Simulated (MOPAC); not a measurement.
# CH5BOSi (SMILES OC1B[SiH2]1) at 3 levels

Aim: a comparison of 3 runs (PM6, PM6-D3H4, PM7) of CH5BOSi. 

The results are computed with MOPAC 23.2.5.

4 further runs of the same task are left out: 1 that didn't finish, 3 set aside as unsound or not needed.

## Step 1: The molecule

The species is CH5BOSi (9 atoms), meant as a singlet with charge 0. As SMILES, `OC1B[SiH2]1`. The shape comes from a force field and isn't a relaxed structure. This is one conformer, not always the lowest.

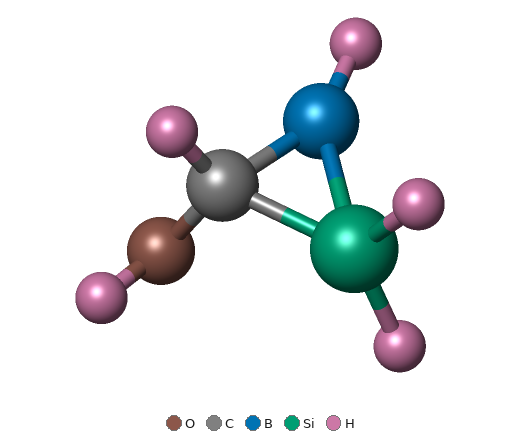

Viewed from a chosen angle; oxygen brown, carbon grey, boron blue, silicon teal, hydrogen pink.

## Step 2: Energy and forces at PM6 (run 1)

Contents of calc.mop:

```
PM6 1SCF BONDS GRADIENTS DISP AUX(PRECISION=6) THREADS=1
CH5BOSi, PM6

O     -0.439600 1     0.485800 1    -1.528600 1
C     -0.045400 1     0.638700 1    -0.222000 1
B      1.244800 1    -0.183800 1     0.003000 1
Si    -0.458300 1    -0.721400 1     0.796000 1
H     -1.362300 1     0.987800 1    -1.582700 1
H     -0.050500 1     1.678600 1     0.216000 1
H      2.460600 1    -0.358500 1    -0.143200 1
H     -0.859700 1    -1.982300 1     0.142900 1
H     -0.401000 1    -0.591100 1     2.301300 1
```

Run with:

```bash
mopac calc.mop
```

calc.out:

```text
MOPAC v23.2.5
PM6 CALCULATION RESULTS
[...]
           Empirical Formula: C H5 O B Si  =     9 atoms
      MOLECULAR POINT GROUP   :   C1
[...]
     SCF FIELD WAS ACHIEVED
[...]
                              SUM =         79.57647 KCAL/MOL = FINAL HEAT OF FORMATION
          TOTAL ENERGY            =       -604.95252 EV
          ELECTRONIC ENERGY       =      -1764.84195 EV
          CORE-CORE REPULSION     =       1159.88943 EV
          COSMO AREA              =        114.55 SQUARE ANGSTROMS
          COSMO VOLUME            =        104.44 CUBIC ANGSTROMS
          GRADIENT NORM           =        215.60254          =       71.86751 PER ATOM
          IONIZATION POTENTIAL    =          7.382762 EV
          HOMO LUMO ENERGIES (EV) =         -7.383 -0.538
          NO. OF FILLED LEVELS    =         11
          MOLECULAR WEIGHT        =         71.9454         POINT GROUP:  C1
[...]
 DIPOLE           X         Y         Z       TOTAL
 POINT-CHG.     0.362    -0.119     2.015     2.051
 HYBRID        -2.290     1.260    -0.812     2.737
 SUM           -1.929     1.140     1.203     2.543
[...]
 * JOB ENDED NORMALLY *
[...]
```

Run time: 0.04 s. Hardware: 1 thread of Arm Neoverse N1, shared host.

## Step 3: Energy and gradient at PM6-D3H4 (run 2)

Contents of input.mop:

```
PM6-D3H4 1SCF BONDS GRADIENTS DISP THREADS=1 AUX(PRECISION=6)
CH5BOSi charge 0

O     -0.439600 1     0.485800 1    -1.528600 1
C     -0.045400 1     0.638700 1    -0.222000 1
B      1.244800 1    -0.183800 1     0.003000 1
Si    -0.458300 1    -0.721400 1     0.796000 1
H     -1.362300 1     0.987800 1    -1.582700 1
H     -0.050500 1     1.678600 1     0.216000 1
H      2.460600 1    -0.358500 1    -0.143200 1
H     -0.859700 1    -1.982300 1     0.142900 1
H     -0.401000 1    -0.591100 1     2.301300 1
```

Run with:

```bash
mopac input.mop
```

input.out:

```text
MOPAC v23.2.5
PM6-D3H4 CALCULATION RESULTS
[...]
           Empirical Formula: C H5 O B Si  =     9 atoms
      MOLECULAR POINT GROUP   :   C1
[...]
     SCF FIELD WAS ACHIEVED
[...]
                              SUM =         79.32721 KCAL/MOL = FINAL HEAT OF FORMATION
          TOTAL ENERGY            =       -604.95252 EV
          ELECTRONIC ENERGY       =      -1764.84195 EV
          CORE-CORE REPULSION     =       1159.88943 EV
          COSMO AREA              =        114.55 SQUARE ANGSTROMS
          COSMO VOLUME            =        104.44 CUBIC ANGSTROMS
          GRADIENT NORM           =        215.64057          =       71.88019 PER ATOM
          IONIZATION POTENTIAL    =          7.382762 EV
          HOMO LUMO ENERGIES (EV) =         -7.383 -0.538
          NO. OF FILLED LEVELS    =         11
          MOLECULAR WEIGHT        =         71.9454         POINT GROUP:  C1
[...]
 DIPOLE           X         Y         Z       TOTAL
 POINT-CHG.     0.362    -0.119     2.015     2.051
 HYBRID        -2.290     1.260    -0.812     2.737
 SUM           -1.929     1.140     1.203     2.543
[...]
 * JOB ENDED NORMALLY *
[...]
```

It took 0.04 s on 1 thread of Arm Neoverse N1, shared host.

## Step 4: Energy and forces at PM7 (run 3)

Contents of job.mop:

```
PM7 1SCF DISP GRADIENTS BONDS AUX(PRECISION=9) THREADS=1
CH5BOSi, PM7

O -0.439600 1 0.485800 1 -1.528600 1
C -0.045400 1 0.638700 1 -0.222000 1
B 1.244800 1 -0.183800 1 0.003000 1
Si -0.458300 1 -0.721400 1 0.796000 1
H -1.362300 1 0.987800 1 -1.582700 1
H -0.050500 1 1.678600 1 0.216000 1
H 2.460600 1 -0.358500 1 -0.143200 1
H -0.859700 1 -1.982300 1 0.142900 1
H -0.401000 1 -0.591100 1 2.301300 1
```

Run with:

```bash
mopac job.mop
```

job.out:

```text
MOPAC v23.2.5
PM7 CALCULATION RESULTS
[...]
           Empirical Formula: C H5 O B Si  =     9 atoms
      MOLECULAR POINT GROUP   :   C1
[...]
     SCF FIELD WAS ACHIEVED
[...]
                              SUM =         17.12093 KCAL/MOL = FINAL HEAT OF FORMATION
          TOTAL ENERGY            =       -640.92150 EV
          ELECTRONIC ENERGY       =      -1847.06425 EV
          CORE-CORE REPULSION     =       1206.14275 EV
          COSMO AREA              =        114.55 SQUARE ANGSTROMS
          COSMO VOLUME            =        104.44 CUBIC ANGSTROMS
          GRADIENT NORM           =        158.39093          =       52.79698 PER ATOM
          IONIZATION POTENTIAL    =          9.198623 EV
          HOMO LUMO ENERGIES (EV) =         -9.199 -1.070
          NO. OF FILLED LEVELS    =         11
          MOLECULAR WEIGHT        =         71.9454         POINT GROUP:  C1
[...]
 DIPOLE           X         Y         Z       TOTAL
 POINT-CHG.     0.041     0.908     1.153     1.468
 HYBRID        -1.078     0.526    -0.529     1.311
 SUM           -1.037     1.434     0.623     1.876
[...]
 * JOB ENDED NORMALLY *
[...]
```

Wall time 0.04 s (1 thread of Arm Neoverse N1, shared host).

## Step 5: All runs side by side

```tsv
run	level	heat of formation (kcal/mol)	dipole moment (D)	HOMO energy (eV)	LUMO energy (eV)	wall time
1	PM6	79.58	2.54	-7.38	-0.54	0.04 s
2	PM6-D3H4	79.33	2.54	-7.38	-0.54	0.04 s
3	PM7	17.12	1.88	-9.20	-1.07	0.04 s
```

## Step 6: Outcome

| quantity | value |
| --- | --- |
| run 3: total energy | -23.55343 Eh |
| run 3: dipole moment | 1.88 D |
| run 3: HOMO energy | -9.20 eV |
| run 3: LUMO energy | -1.07 eV |
| run 3: HOMO–LUMO gap | 8.13 eV |
| run 3: dispersion energy | -0.90 kJ/mol |
| run 3: heat of formation at this unrelaxed shape | 17.1 kcal/mol |
| run 3: largest force on an atom | 4.142 eV/Å |

What this shows: The dipole moment (its size) runs from 1.88 D (PM7) to 2.54 D (PM6). The HOMO–LUMO gap runs from 6.84 eV (PM6) to 8.13 eV (PM7). Force-field and semi-empirical energies have zeros of their own, so their totals don't compare. All runs together took 0.12 s, the longest 0.04 s.
